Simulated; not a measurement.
**Hf3C: one candidate structure**

Where does Hf3C go from the start given, Cu3Au (L1_2) type (Pm-3m, No. 221)?

Method: DFT PBE, scalar-relativistic, plane waves, PAW.

**1. Starting point**

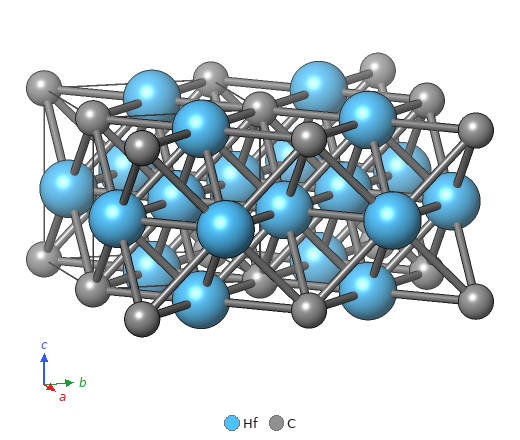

Start, viewed slightly off an axis; hafnium blue, carbon grey. 2×2×1 cells are drawn. Atoms on the faces are drawn again on the opposite ones.

Structure file:

```xyz
4
Lattice="4.0158 0.0000 0.0000 0.0000 4.0158 0.0000 0.0000 0.0000 4.0158" Properties=species:S:1:pos:R:3 pbc="T T T"
Hf    0.0000    2.0079    2.0079
Hf    2.0079    0.0000    2.0079
Hf    2.0079    2.0079    0.0000
C     0.0000    0.0000    0.0000
```

**2. Quick check of gap, pressure and forces**

File input.yaml:

```yaml
crystal:
  lattice:
    - [4.0158032693, 0.0, 0.0]
    - [0.0, 4.0158032693, 0.0]
    - [0.0, 0.0, 4.0158032693]
  atoms:
    - { symbol: Hf, position: [0.0, 0.5, 0.5] }
    - { symbol: Hf, position: [0.5, 0.0, 0.5] }
    - { symbol: Hf, position: [0.5, 0.5, 0.0] }
    - { symbol: C, position: [0.0, 0.0, 0.0] }
basis:
  ecutwfc: 420
kpoints:
  mp_grid: { grid: [4, 4, 4] }
hamiltonian:
  xc: pbe
scf:
  occupations: { method: gaussian, width: 0.1 }
  lower_state_search: "off"
output:
  forces: true
  stress: true
  eigenvalues: true
```

Run with:

```bash
$ dft run input.yaml --threads 1 --pin off --max-ram 2560MiB --backend cpu --events-out ev --progress --plain --runs-dir out
```

The program printed, cut to the lines that bear on the results:

```text
[...]
SCF converged after 7 iterations
Free energy (F): -47411.652675 eV
[...]
E sigma→0 (E₀):  -47411.646139 eV
Entropy (-TS):   -0.013072 eV (-3.268 meV/atom)
Fermi energy:    21.764191 eV
[...]
--- Forces (eV/Å), atoms counted from 1 ---
  atom   1  Hf     0.00000000    -0.00000000     0.00000000
  atom   2  Hf     0.00000000    -0.00000000     0.00000000
  atom   3  Hf     0.00000000     0.00000000    -0.00000000
  atom   4  C     -0.00000000     0.00000000     0.00000000
[...]
--- Stress (GPa, compression-positive) ---
        6.900920       0.000000       0.000000
       -0.000000       6.900920       0.000000
        0.000000       0.000000       6.900920
  P = ⅓ Tr σ = 6.9009 GPa (69.009 kbar)
--- Band table (eV; the first three rows and the last of 10) ---
[...]
```

It took 1.9 s on 1 thread of Intel Xeon Platinum 8375C at 2.90GHz (Ice Lake), shared host; peak memory 0.37 GiB.

Read-out: pressure 6.9 GPa, largest force 0.00 eV/Å, gap on this mesh none (metal). With stress or forces this large, a rough relaxation on a coarse mesh goes ahead of the careful one.

**3. Rough relaxation on the coarse mesh**

input.yaml, as its differences from that of step 2:

```diff
@@ -23 +23,6 @@
   eigenvalues: true
+relax:
+  adjacent_minimum: "off"
+  f_tol: 0.04
+  max_steps: 70
+  cell: { stress_tol: 0.4 }
```

Run with:

```bash
$ dft run input.yaml --threads 1 --pin off --max-ram 2560MiB --backend cpu --events-out ev --progress --plain --runs-dir out
```

The program printed:

```text
Warning: RAYON_NUM_THREADS=1 ignored (pool sized by the plan → 1); use --threads N
Engine: dft, x86_64-unknown-linux-gnu
Pseudopotentials: kind: paw
Pseudopotential: Hf, paw, valence charge 26, recommended cutoff 420 eV (normal), Hf.paw
Pseudopotential: C, paw, valence charge 4, recommended cutoff 420 eV (normal), C.paw
Functional definition: PBE
  parameter kappa = 0.804
  parameter beta = 0.06672455060314922
  exchange = pbe_x(kappa = kappa, mu = beta*pi^2/3)
  correlation = pbe_c(beta = beta)
Crystal: 4 atoms, lattice volume = 64.762 Å³
Basis set: ecut = 420 eV, 1309 PW (Γ), exchange–correlation on 54×54×54 points (8 copies of the dense FFT grid, shifted against one another)
Bands: 50, of which v1, the nominal top of the filled ones, is band 41 counted from 1 (40 counted from 0)
Symmetry: 48 space group operations
Space group: Pm-3m (ITA 221), of the structure as read, at distance tolerance 4.0e-5 Å
k-points: 10 of 64
Non-local potential: Hf, projectors of the file, l = 0: 3, l = 1: 2, l = 2: 2, l = 3: 3
Non-local potential: C, projectors of the file, l = 0: 2, l = 1: 2, l = 2: 1
PAW form: soft (Blöchl's): semilocal exchange-correlation on the pseudo side does not see the compensation charge
PAW one-centre angular grid: Hf, 590 points (default); XC on 64 Gauss nodes
PAW one-centre angular grid: C, 110 points (default); XC on 64 Gauss nodes
Initial density: superposition of atomic densities (neutral atoms: chi_scale 0, normalization atom), corrected by the library's trained network
Initial wavefunctions: pseudopotential atomic-orbital guess
Functional: x = pbe(κ = 0.804, μ = 0.2195149727645171), c = pbe(β = 0.06672455060314922)
SCF iter   1: F=—  HF=-47411.663792 eV  |F-HF|=—  |Δ(HF+E_count)|=         —  Δρ=7.59e-3  dr2=3.61e-2  ethr=1.77e-3  ⟨swp⟩=4.6  Hψ=1445  notcnv=0  defer=2
preconditioner: auto → Resta (q_TF=auto, 2.838 Å⁻¹)  ε∞=6.5  [insulator: Δε(μ)=0.426 eV  Ē_g=17.180 eV  σ=0.100 eV  W_gap=0.83  n_scr=26 (ndim 8)  ℏωp=40.2 eV  f_vac=0.000  D(μ)=2.77/eV (n_scr^D=26)  ε∞_Penn≈6.5]
SCF iter   2: F=—  HF=-47411.655000 eV  |F-HF|=—  |Δ(HF+E_count)|=   8.79e-3  Δρ=4.07e-3  dr2=8.81e-3  ethr=4.40e-5  ⟨swp⟩=1.9  Hψ=611  notcnv=0  defer=2
SCF iter   3: F=—  HF=-47411.652787 eV  |F-HF|=—  |Δ(HF+E_count)|=   2.21e-3  Δρ=1.04e-3  dr2=8.78e-4  ethr=1.07e-5  ⟨swp⟩=2.2  Hψ=591  notcnv=0  defer=2
SCF iter   4: F=—  HF=-47411.652676 eV  |F-HF|=—  |Δ(HF+E_count)|=   1.11e-4  Δρ=3.07e-4  dr2=3.87e-5  ethr=1.07e-6  ⟨swp⟩=2.1  Hψ=783  notcnv=0  defer=2
SCF iter   5: F=—  HF=-47411.652680 eV  |F-HF|=—  |Δ(HF+E_count)|=   3.77e-6  Δρ=1.35e-4  dr2=8.32e-6  ethr=4.72e-8  ⟨swp⟩=2.5  Hψ=941  notcnv=0  defer=2
SCF iter   6: F=—  HF=-47411.652676 eV  |F-HF|=—  |Δ(HF+E_count)|=   3.64e-6  Δρ=5.02e-5  dr2=1.23e-6  ethr=1.01e-8  ⟨swp⟩=2.0  Hψ=742  notcnv=0  defer=2
SCF iter   7: F=-47411.652675 eV  HF=-47411.652675 eV  |F-HF|=2.18e-9  |Δ(HF+E_count)|=   6.21e-7  Δρ=9.85e-6  dr2=5.05e-8  ethr=1.22e-10  ⟨swp⟩=8.6  Hψ=2811  notcnv=0
SCF 1 converged in 7 iterations: F = -47411.652675 eV  dr2 = 5.05e-8
relax step   1: F+E_penalty+E_count = -47411.65267535 eV  Δ(F+E_penalty+E_count) = +0.000e0 eV  max|allowed force component| = 6.396e-29 eV/Å  Δτ_max = 0.0000 Å  P = +6.901 GPa  Ω = 64.762 Å³  (7 SCF iters, dr2 threshold 1.00e-7 eV, accepted)
Crystal: 4 atoms, lattice volume = 74.251 Å³
Basis set: ecut = 420 eV, 1419 PW (Γ), exchange–correlation on 54×54×54 points (8 copies of the dense FFT grid, shifted against one another)
Initial density: handed on by an earlier stage of this run
Initial wavefunctions: those handed on with the density
iter 1 solved again at ethr=2.18e-4 eV; its pass at ethr=3.10e-3 eV (dr2=1.79e-1 eV) is discarded
SCF iter   1: F=—  HF=-47411.587873 eV  |F-HF|=—  |Δ(HF+E_count)|=         —  Δρ=1.01e-2  dr2=1.82e-1  ethr=2.18e-4  ⟨swp⟩=2.0  Hψ=2570  notcnv=0
preconditioner: auto → Resta (q_TF=auto, 2.774 Å⁻¹)  ε∞=5.9  [insulator: Δε(μ)=0.263 eV  Ē_g=17.019 eV  σ=0.100 eV  W_gap=0.68  n_scr=26 (ndim 8)  ℏωp=37.6 eV  f_vac=0.000  D(μ)=2.95/eV (n_scr^D=26)  ε∞_Penn≈5.9]
SCF iter   2: F=—  HF=-47411.550241 eV  |F-HF|=—  |Δ(HF+E_count)|=   3.76e-2  Δρ=5.03e-3  dr2=3.16e-2  ethr=2.18e-4  ⟨swp⟩=2.0  Hψ=620  notcnv=0
SCF iter   3: F=—  HF=-47411.542387 eV  |F-HF|=—  |Δ(HF+E_count)|=   7.85e-3  Δρ=1.61e-3  dr2=4.48e-3  ethr=3.85e-5  ⟨swp⟩=2.0  Hψ=864  notcnv=0
SCF iter   4: F=—  HF=-47411.541575 eV  |F-HF|=—  |Δ(HF+E_count)|=   8.11e-4  Δρ=6.12e-4  dr2=1.91e-4  ethr=5.46e-6  ⟨swp⟩=2.0  Hψ=886  notcnv=0
SCF iter   5: F=—  HF=-47411.541576 eV  |F-HF|=—  |Δ(HF+E_count)|=   1.16e-6  Δρ=8.82e-5  dr2=4.34e-6  ethr=2.33e-7  ⟨swp⟩=2.1  Hψ=894  notcnv=0
SCF iter   6: F=—  HF=-47411.541581 eV  |F-HF|=—  |Δ(HF+E_count)|=   4.38e-6  Δρ=2.28e-5  dr2=4.60e-7  ethr=4.88e-10  ⟨swp⟩=8.0  Hψ=2604  notcnv=0
SCF iter   7: F=-47411.541579 eV  HF=-47411.541579 eV  |F-HF|=1.31e-7  |Δ(HF+E_count)|=   1.60e-6  Δρ=2.06e-5  dr2=2.20e-7  ethr=4.88e-10  ⟨swp⟩=5.8  Hψ=2015  notcnv=0
SCF 2 converged in 7 iterations: F = -47411.541579 eV  dr2 = 2.20e-7
relax step   2: F+E_penalty+E_count = -47411.54157904 eV  Δ(F+E_penalty+E_count) = +1.111e-1 eV  max|allowed force component| = 4.365e-29 eV/Å  Δτ_max = 0.0000 Å  P = -8.544 GPa  Ω = 74.251 Å³  energy of the carried Pulay correction = -7.804e-3 eV  (7 SCF iters, dr2 threshold 4.00e-7 eV, rejected (line search))
Crystal: 4 atoms, lattice volume = 68.683 Å³
Basis set: ecut = 420 eV, 1357 PW (Γ), exchange–correlation on 54×54×54 points (8 copies of the dense FFT grid, shifted against one another)
iter 1 solved again at ethr=6.00e-5 eV; its pass at ethr=3.10e-3 eV (dr2=4.92e-2 eV) is discarded
SCF iter   1: F=—  HF=-47411.731429 eV  |F-HF|=—  |Δ(HF+E_count)|=         —  Δρ=5.67e-3  dr2=4.97e-2  ethr=6.00e-5  ⟨swp⟩=1.8  Hψ=2335  notcnv=0
preconditioner: auto → Resta (q_TF=auto, 2.810 Å⁻¹)  ε∞=6.3  [insulator: Δε(μ)=0.230 eV  Ē_g=17.041 eV  σ=0.100 eV  W_gap=0.55  n_scr=26 (ndim 8)  ℏωp=39.1 eV  f_vac=0.000  D(μ)=2.57/eV (n_scr^D=18)  ε∞_Penn≈6.3]
SCF iter   2: F=—  HF=-47411.720993 eV  |F-HF|=—  |Δ(HF+E_count)|=   1.04e-2  Δρ=2.67e-3  dr2=8.59e-3  ethr=6.00e-5  ⟨swp⟩=2.0  Hψ=543  notcnv=0
SCF iter   3: F=—  HF=-47411.718839 eV  |F-HF|=—  |Δ(HF+E_count)|=   2.15e-3  Δρ=9.61e-4  dr2=1.09e-3  ethr=1.05e-5  ⟨swp⟩=2.6  Hψ=856  notcnv=0
SCF iter   4: F=—  HF=-47411.718564 eV  |F-HF|=—  |Δ(HF+E_count)|=   2.74e-4  Δρ=4.73e-4  dr2=1.64e-4  ethr=1.33e-6  ⟨swp⟩=2.0  Hψ=911  notcnv=0
SCF iter   5: F=—  HF=-47411.718502 eV  |F-HF|=—  |Δ(HF+E_count)|=   6.22e-5  Δρ=2.08e-4  dr2=1.82e-5  ethr=2.01e-7  ⟨swp⟩=2.0  Hψ=836  notcnv=0
SCF iter   6: F=—  HF=-47411.718535 eV  |F-HF|=—  |Δ(HF+E_count)|=   3.25e-5  Δρ=3.51e-5  dr2=5.44e-7  ethr=2.21e-8  ⟨swp⟩=2.0  Hψ=910  notcnv=0
SCF iter   7: F=—  HF=-47411.718532 eV  |F-HF|=—  |Δ(HF+E_count)|=   3.06e-6  Δρ=1.27e-5  dr2=7.63e-8  ethr=6.64e-10  ⟨swp⟩=2.0  Hψ=896  notcnv=0
SCF iter   8: F=-47411.718532 eV  HF=-47411.718532 eV  |F-HF|=4.58e-10  |Δ(HF+E_count)|=   2.22e-8  Δρ=1.81e-6  dr2=1.15e-9  ethr=3.12e-12  ⟨swp⟩=3.5  Hψ=2288  notcnv=0
SCF 3 converged in 8 iterations: F = -47411.718532 eV  dr2 = 1.15e-9
relax step   3: F+E_penalty+E_count = -47411.71853157 eV  Δ(F+E_penalty+E_count) = -6.586e-2 eV  max|allowed force component| = 1.456e-29 eV/Å  Δτ_max = 0.0000 Å  P = -0.867 GPa  Ω = 68.683 Å³  energy of the carried Pulay correction = -3.359e-3 eV  (8 SCF iters, accepted)
Crystal: 4 atoms, lattice volume = 68.222 Å³
iter 1 solved again at ethr=3.95e-7 eV; its pass at ethr=3.10e-3 eV (dr2=3.24e-4 eV) is discarded
SCF iter   1: F=—  HF=-47411.720322 eV  |F-HF|=—  |Δ(HF+E_count)|=         —  Δρ=4.70e-4  dr2=3.29e-4  ethr=3.95e-7  ⟨swp⟩=2.0  Hψ=2073  notcnv=0
preconditioner: auto → Resta (q_TF=auto, 2.813 Å⁻¹)  ε∞=6.3  [insulator: Δε(μ)=0.235 eV  Ē_g=17.083 eV  σ=0.100 eV  W_gap=0.81  n_scr=26 (ndim 8)  ℏωp=39.2 eV  f_vac=0.000  D(μ)=2.77/eV (n_scr^D=26)  ε∞_Penn≈6.3]
SCF iter   2: F=—  HF=-47411.720287 eV  |F-HF|=—  |Δ(HF+E_count)|=   3.50e-5  Δρ=2.33e-4  dr2=6.66e-5  ethr=3.95e-7  ⟨swp⟩=2.0  Hψ=539  notcnv=0
SCF iter   3: F=—  HF=-47411.720270 eV  |F-HF|=—  |Δ(HF+E_count)|=   1.72e-5  Δρ=6.96e-5  dr2=6.99e-6  ethr=8.12e-8  ⟨swp⟩=2.8  Hψ=882  notcnv=0
SCF iter   4: F=—  HF=-47411.720268 eV  |F-HF|=—  |Δ(HF+E_count)|=   1.66e-6  Δρ=3.57e-5  dr2=7.82e-7  ethr=8.53e-9  ⟨swp⟩=2.0  Hψ=911  notcnv=0
SCF iter   5: F=-47411.720268 eV  HF=-47411.720268 eV  |F-HF|=1.57e-7  |Δ(HF+E_count)|=   1.91e-7  Δρ=1.21e-5  dr2=6.58e-8  ethr=4.88e-10  ⟨swp⟩=5.3  Hψ=1996  notcnv=0
SCF 4 converged in 5 iterations: F = -47411.720268 eV  dr2 = 6.58e-8
relax step   4: F+E_penalty+E_count = -47411.72026771 eV  Δ(F+E_penalty+E_count) = -1.736e-3 eV  max|allowed force component| = 9.670e-29 eV/Å  Δτ_max = 0.0000 Å  P = -0.069 GPa  Ω = 68.222 Å³  energy of the carried Pulay correction = -2.975e-3 eV  (5 SCF iters, dr2 threshold 4.00e-7 eV, accepted)
Basis set: ecut = 420 eV, 1357 PW (Γ), exchange–correlation on 60×60×60 points (8 copies of the dense FFT grid, shifted against one another)
Initial wavefunctions: pseudopotential atomic-orbital guess (no wavefunctions were taken with the density)
iter 1 solved again at ethr=1.33e-8 eV; its pass at ethr=3.10e-3 eV (dr2=1.09e-5 eV) is discarded
SCF iter   1: F=—  HF=-47411.723386 eV  |F-HF|=—  |Δ(HF+E_count)|=         —  Δρ=1.43e-4  dr2=3.46e-6  ethr=1.33e-8  ⟨swp⟩=4.3  Hψ=3296  notcnv=0
preconditioner: auto → Resta (q_TF=auto, 2.813 Å⁻¹)  ε∞=6.3  [insulator: Δε(μ)=0.226 eV  Ē_g=17.086 eV  σ=0.100 eV  W_gap=0.80  n_scr=26 (ndim 8)  ℏωp=39.2 eV  f_vac=0.000  D(μ)=2.77/eV (n_scr^D=26)  ε∞_Penn≈6.3]
SCF iter   2: F=—  HF=-47411.723376 eV  |F-HF|=—  |Δ(HF+E_count)|=   1.03e-5  Δρ=7.93e-5  dr2=1.33e-6  ethr=4.22e-9  ⟨swp⟩=2.3  Hψ=936  notcnv=0
SCF iter   3: F=—  HF=-47411.723376 eV  |F-HF|=—  |Δ(HF+E_count)|=   5.73e-7  Δρ=4.81e-5  dr2=3.16e-7  ethr=1.62e-9  ⟨swp⟩=2.0  Hψ=806  notcnv=0
SCF iter   4: F=—  HF=-47411.723377 eV  |F-HF|=—  |Δ(HF+E_count)|=   6.04e-7  Δρ=6.69e-6  dr2=1.13e-8  ethr=3.86e-10  ⟨swp⟩=2.9  Hψ=871  notcnv=0
SCF iter   5: F=-47411.723377 eV  HF=-47411.723377 eV  |F-HF|=1.13e-9  |Δ(HF+E_count)|=   7.82e-9  Δρ=1.47e-6  dr2=3.96e-10  ethr=3.12e-12  ⟨swp⟩=7.5  Hψ=2399  notcnv=0
SCF 5 converged in 5 iterations: F = -47411.723377 eV  dr2 = 3.96e-10
relax step   5: F+E_penalty+E_count = -47411.72337691 eV  Δ(F+E_penalty+E_count) = -3.109e-3 eV  max|allowed force component| = 2.883e-29 eV/Å  Δτ_max = 0.0000 Å  P = -0.048 GPa  Ω = 68.222 Å³  stress off target by 4.83e-2 GPa  SCF on the basis re-selected at this cell (its energy is not comparable with the rows above)  (5 SCF iters)
basis re-selected at this cell: Δ(F+E_penalty+E_count) = -3.109e-3 eV, ΔP = +0.020 GPa vs the last step (what re-selecting the basis moved, of the pressure what is left beyond the Pulay correction that the steps carried, after the strain that the cell walked since its last selection, with what the two solves' SCF thresholds leave and, on support functions, any second-order correction that the steps lacked; it is no measure of the basis error at this ecutwfc). The dense FFT grid was sized anew with the basis: this SCF ran on 30×30×30 points, the steps before it on 27×27×27, so part of this shift can come from that change (see relax.cell in the input reference). This SCF's stress stands 4.83e-2 GPa from its target on what of the cell is left free (relax.cell.stress_tol is 4.00e-1 GPa) and its largest allowed force component is 2.88e-29 eV/Å (relax.f_tol is 4.00e-2 eV/Å): within both
SCF converged after 5 iterations
Free energy (F): -47411.723377 eV
Harris-Foulkes:  -47411.723377 eV  (|F-HF|=1.13e-9)
Internal energy: -47411.709540 eV  (E = F + TS)
E sigma→0 (E₀):  -47411.716458 eV
Entropy (-TS):   -0.013837 eV (-3.459 meV/atom)
Fermi energy:    20.527007 eV
--- Per-component energies (eV) ---
  E_band       = 241.765050
  E_kinetic    = 1366.490754
  E_local      = -15618.099150  (includes V_loc(G=0)·N_el)
  E_nonlocal   = -3706.045858
  E_hartree    = 7402.757505
  E_xc         = -950.511151
  E_vxc        = -861.267141  (∫ρ·V_xc dr)
  E_paw        = -20883.892162  (= ΣΔE_a)
  E_vpaw       = 4255.170497  (= ΣTr[D̂ρ^β])
  E_aug_tail   = 0.000000  (compensation charges beyond the density's cutoff)
  E_ewald      = -15022.409479
  E_smearing   = -0.013837  (= −TS)
  E_closure    = -0.000000  (closes the sum)
  Σ components = -47411.723377   (vs F -47411.723377, Δ=0.00e0)
--- Forces (eV/Å), atoms counted from 1 ---
  atom   1  Hf    -0.00000000    -0.00000000     0.00000000
  atom   2  Hf    -0.00000000    -0.00000000     0.00000000
  atom   3  Hf    -0.00000000    -0.00000000     0.00000000
  atom   4  C      0.00000000    -0.00000000     0.00000000
  max |Σ_I F_I| component: 6.74e-29 eV/Å
--- Stress (GPa, compression-positive) ---
       -0.048287       0.000000       0.000000
        0.000000      -0.048287      -0.000000
        0.000000      -0.000000      -0.048287
  P = ⅓ Tr σ = -0.0483 GPa (-0.483 kbar)
--- Band table (eV; the first three rows and the last of 10) ---
  k-point 0: bands = ["-41.0135", "-40.8161", "-40.8161", "-10.2826", "-10.2826", "-10.2826", "-9.5883", "-9.5883", "-9.5883", "-9.0241", "-9.0241", "-9.0241", "9.0408", "9.0408", "9.0408", "9.0619", "9.0709", "9.0709", "9.0709", "9.1404", "9.1404", "9.1404", "9.1413", "9.1413", "9.1413", "9.1841", "9.1841", "9.1841", "9.1905", "9.1905", "9.2173", "9.2173", "9.2173", "9.7584", "15.1350", "18.1114", "18.1114", "18.6470", "18.6470", "18.6470", "19.3494", "19.3494", "19.3494", "20.6911", "24.2075", "24.2075", "24.2075", "26.9791", "26.9791", "28.2611"]
  k-point 1: bands = ["-40.9885", "-40.8413", "-40.8159", "-10.1865", "-10.1865", "-10.1388", "-9.6289", "-9.6289", "-9.6044", "-9.2271", "-9.0930", "-9.0930", "9.0341", "9.0489", "9.0489", "9.0705", "9.0705", "9.0761", "9.0783", "9.1322", "9.1356", "9.1356", "9.1366", "9.1486", "9.1486", "9.1714", "9.1718", "9.1827", "9.1827", "9.1904", "9.2043", "9.2050", "9.2050", "10.2221", "15.4829", "16.9469", "18.1916", "18.1916", "18.9319", "18.9932", "19.8944", "20.2169", "20.2169", "22.2935", "23.4341", "25.0232", "25.0599", "25.0599", "25.5306", "25.5306"]
  k-point 2: bands = ["-40.9479", "-40.8821", "-40.8156", "-10.0489", "-10.0489", "-9.8645", "-9.7116", "-9.7116", "-9.6204", "-9.5599", "-9.1609", "-9.1609", "9.0289", "9.0620", "9.0620", "9.0659", "9.0659", "9.0871", "9.1003", "9.1242", "9.1292", "9.1292", "9.1331", "9.1433", "9.1615", "9.1651", "9.1651", "9.1744", "9.1744", "9.1893", "9.1903", "9.1914", "9.1914", "10.8144", "14.8168", "17.5656", "17.8899", "17.8899", "19.3017", "20.4504", "21.3369", "21.7237", "21.7491", "21.7491", "22.6502", "23.0706", "23.0706", "23.1778", "24.2203", "26.0714"]
  k-point 9: bands = ["-40.8808", "-40.8808", "-40.8808", "-10.6048", "-10.2610", "-10.2610", "-10.2610", "-9.1763", "-9.1763", "-9.1763", "-8.9738", "-8.9738", "9.0324", "9.0324", "9.0324", "9.0861", "9.0882", "9.0882", "9.0920", "9.0920", "9.0920", "9.0936", "9.0936", "9.0936", "9.1658", "9.1658", "9.1658", "9.2200", "9.2200", "9.2355", "9.2355", "9.2355", "9.2407", "10.6841", "17.3845", "17.3845", "17.3845", "18.3106", "18.3106", "18.3106", "21.7151", "21.7151", "21.7151", "22.0856", "22.7684", "23.7106", "23.7106", "23.7106", "25.3559", "25.3559"]
--- Relaxed structure (4 steps of the walk, 3 accepted, 1 SCFs on fresh bases) ---
  F+E_penalty+E_count = -47411.72337691 eV   max|allowed force component| = 2.883e-29 eV/Å   (the final SCF, on the basis selected at the relaxed cell)
  cell:  # Å, volume = 68.2224 Å³
    - [4.086100428756693, 8.9876730738071e-34, -3.851859888774472e-34]
    - [6.419766481290786e-34, 4.086100428756693, 0.0]
    - [-4.49383653690355e-34, 0.0, 4.086100428756693]
  atoms:
    - { symbol: Hf, position: [1.510646614144109e-47, 0.49999999999999994, 0.49999999999999994] }
    - { symbol: Hf, position: [0.49999999999999994, -3.416862405381863e-47, 0.49999999999999994] }
    - { symbol: Hf, position: [0.49999999999999994, 0.49999999999999994, -6.788822363634177e-49] }
    - { symbol: C, position: [-1.0302539607456147e-46, -1.8287859722165812e-47, 5.679459541045284e-48] }
```

Run time: 12 s. Hardware: 1 thread of Intel Xeon Platinum 8375C at 2.90GHz (Ice Lake), shared host; peak memory 0.4 GiB.

The steps of the relaxation:

| step | E - E(step 1) (eV/cell) | largest force component (eV/Å) | pressure (GPa) | volume (Å³) |
| --- | --- | --- | --- | --- |
| 1 | 0.0000 | 0.0000 | 6.90 | 64.76 |
| 2 | 0.1111 | 0.0000 | -8.54 | 74.25 |
| 3 | -0.0659 | 0.0000 | -0.87 | 68.68 |
| 4 | -0.0676 | 0.0000 | -0.07 | 68.22 |
| 5 | -0.0707 | 0.0000 | -0.05 | 68.22 |

Step 1 is the start. Step 5 repeats the geometry before it on a plane-wave basis chosen anew for that cell, so its energy need not be comparable with the rows above. Step 2 was tried and not accepted.

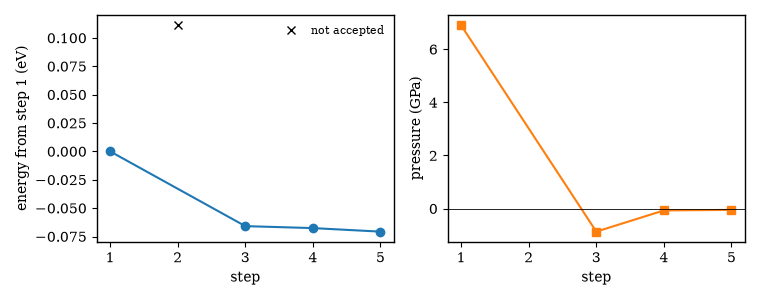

Energy and pressure along the relaxation.

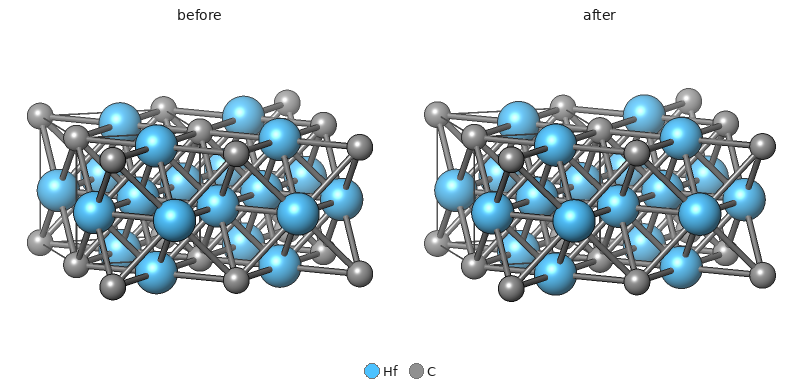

Before and after, at one scale. The change is too small to see at this scale.

|  | before | after | change |
| --- | --- | --- | --- |
| a (Å) | 4.016 | 4.086 | +1.8 % |
| b (Å) | 4.016 | 4.086 | +1.8 % |
| c (Å) | 4.016 | 4.086 | +1.8 % |
| volume (Å³/atom) | 16.19 | 17.06 | +5.3 % |
| shortest distance (Å) | 2.840 | 2.889 | +1.8 % |
| space group (0.01 Å) | Pm-3m | Pm-3m | same |

Forces and stress were held to the start's 48 operations: a distortion of lower symmetry was not tested.

[end of part 1 of 3]
